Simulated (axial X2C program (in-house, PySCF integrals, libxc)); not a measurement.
## Relativistic diatomic calculation for MtO

MtO, single determinant with M_S = 3/2 and |Λ| = 2. Level asked for: PBE0, spin-free X2C-1e, Mt dyall-cv3z, O dyall-av3z (cores contracted) (axial X2C program (in-house, PySCF integrals, libxc)).

What the run reported:

| quantity | value |
| --- | --- |
| outcome | not converged in a step after the SCF shown |
| largest ⟨S²⟩ along the curve | 3.77 |
| hardware | 1 thread of AMD EPYC (Zen 3), 16 GiB of memory available, shared host |
| wall time | 8 s |
| peak memory | 1 GiB |

What went wrong:

The SCF whose log is shown converged, but a later step did not. The run therefore gave no full result.

Input:
```
{"zs": [109, 8], "q": 0, "bas": ["dyall-cv3z", "dyall-av3z"], "levels": ["PBE0", "HF", "TPSSh"], "cc": true, "r0": 1.82, "thr": -2.0, "nmax": 90, "npts": 10, "nst": 2, "ntry": 6}
```

The line is the task of a batch: nuclear charges, charge, bases, the levels to run, a first guess of the distance and further settings. This report covers PBE0 without spin-orbit coupling. The log is that of the reference distance 1.746 Å, started from orbitals converged before.

The run was one of a batch that the task file lists, launched with:
```bash
python <driver script> task.json out
```

The program's output:
```
spin-free X2C-1e  PBE0
basis functions 275  fitting functions 1224  grid points 5073
iter        total energy     max residual
   1     -43762.438209468     3.57e-05
   2     -43762.438209490     3.05e-05
   3     -43762.438209493     3.33e-05
   4     -43762.438209497     2.23e-05
   5     -43762.438209500     6.12e-06
converged
one-electron -59466.89977797  Coulomb 16126.85084413  exact exchange -168.24667246  xc functional -518.42812893  nuclear repulsion 264.28552573
```

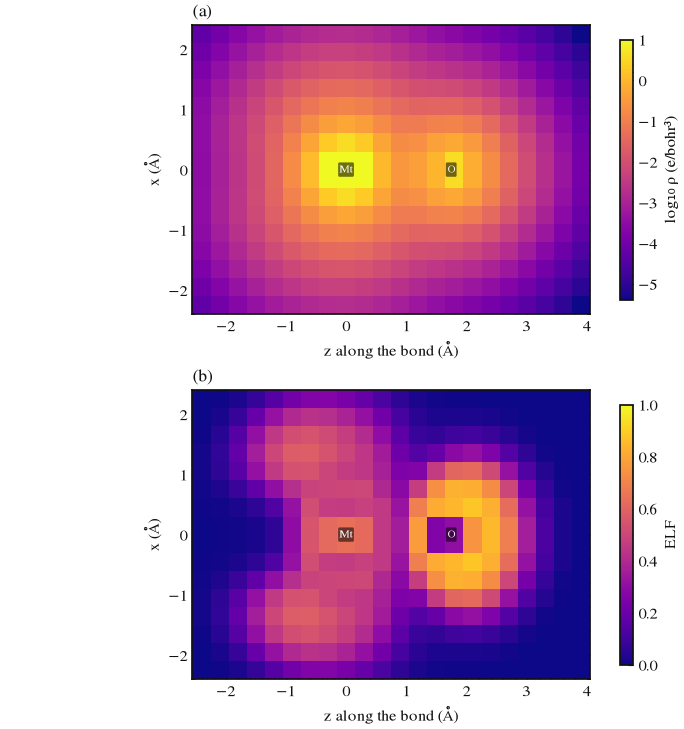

Figure 1. (a) electron density on a logarithmic scale; (b) electron localisation function, in a plane that holds the axis, at 1.75 Å, on points 0.3 Å apart (one half computed, the other mirrored); the structure near the nuclei is finer than these points.

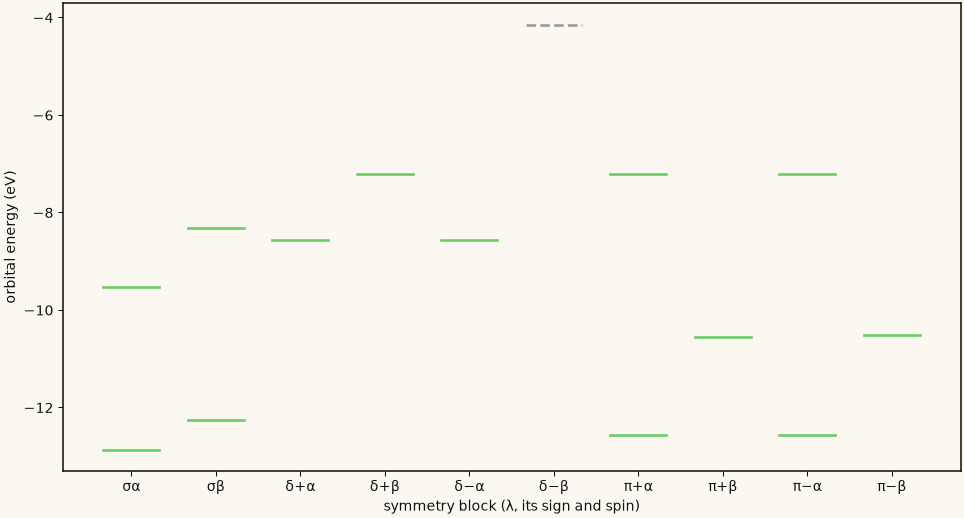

Figure 2. Orbital energies near the frontier at 1.75 Å, filled (solid) and empty (dashed); a label such as π−α means λ = −1 and α spin. The highest filled orbital (π−α; 54 % Mt d, 30 % O p) lies at −7.21 eV, the lowest empty one (δ−β; 98 % Mt d) at −4.15 eV.
